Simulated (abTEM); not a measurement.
# Diffracted beams against thickness: TaSi₂ along [001]

TaSi₂ (space group P6₂22, No. 180), a = 4.805 Å and c = 6.613 Å. A parallel beam of 200 keV electrons enters along [001]; the intensities behind ever thicker crystals come from a multislice simulation (abTEM), averaged over 3 snapshots of vibrating atoms. Each diffracted beam stands for itself alone; its equivalents by symmetry are as strong.

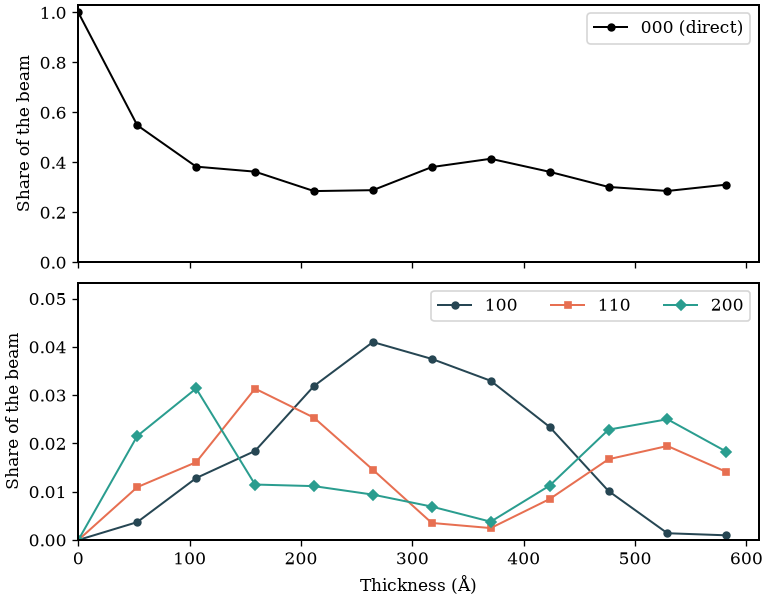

The direct beam falls to 29 % near 212 Å and is back at 41 % near 370 Å. This swing comes from repeated scattering: what leaves the direct beam returns to it further down. The strongest diffracted beam, 100, reaches 4.1 % at 264 Å. The potential includes the change by bonding. With free atoms instead, the largest difference among the thicknesses shown is on 000 at 106 Å: 37.7 instead of 38.3 %. The structure is taken as given: this run doesn't tell whether it is the form that the compound takes at room conditions.

Run time: 72 s on 1 thread of Arm Neoverse V2, shared host (abTEM, diffraction pattern, TaSi2).
